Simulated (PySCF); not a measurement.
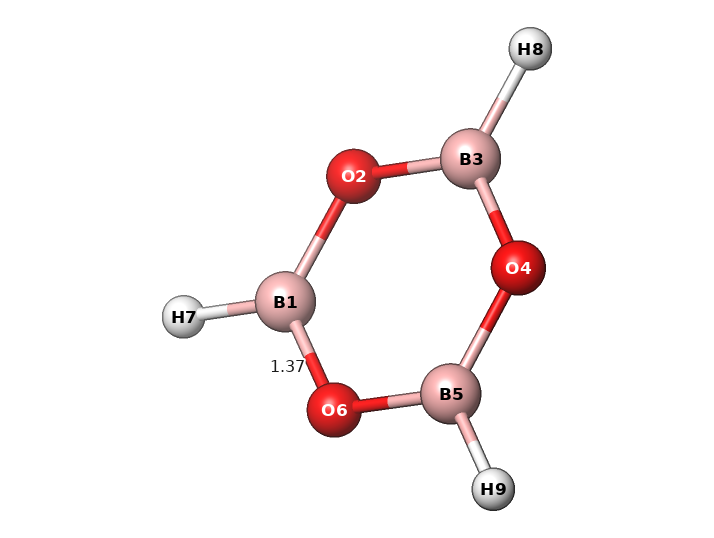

The numbers beside the sticks are distances in Å. Sticks don't show bond order. Computed geometry: PBE0-D3(BJ)/def2-SVP optimisation. No frequency run is at hand to confirm it as a minimum.

Question: Assign a bond order to each marked bond.

Answer: B1–O6 single.

Question: Write the SMILES.

Answer: B1OBOBO1

The PBE0-D3(BJ)/def2-SVP geometry optimisation behind this (9 atoms in its input) took 21 s (wall time) on one thread of AMD EPYC 7R43, with a peak memory of 0.41 GiB. The host was shared with other jobs, which can slow a run.
